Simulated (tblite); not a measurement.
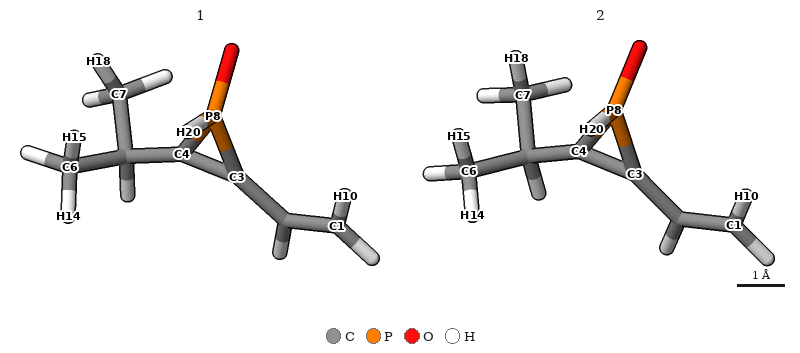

Two geometries of C₇H₁₁OP, drawn at one scale. One is the start of a relaxation, the other its converged end. The picture is a stick view, seen from a free direction.

Method: tblite 0.8.0, GFN2-xTB geometry optimisation, gas phase. 

Q: Which geometry has the lower energy?

A: Structure 2 is the relaxed one. The atom that moves furthest after the best rigid fit is an H atom (0.52 Å). By element the largest moves are H 0.52 Å, O 0.31 Å, C 0.16 Å, P 0.13 Å. Some distances before and after: C–C 1.506 → 1.474 Å, C–C 1.454 → 1.425 Å, C–H 1.117 → 1.089 Å, H–P 1.409 → 1.384 Å. Among the angles between lasting bonds that change: C–P–O 114.3° → 127.2°, C–C–C 149.9° → 143.4°, C–P–H 117.9° → 111.6°. Groups turn about C–C by about 25°. After 66 geometry steps the energy has fallen by 0.408 eV.

Run time: the GFN2-xTB geometry optimisation behind this (20 atoms in its input) took 0.49 s of wall time on one thread of Intel Xeon 6975P-C, with a peak memory of 0.18 GiB. The host was shared, so the time is rough.
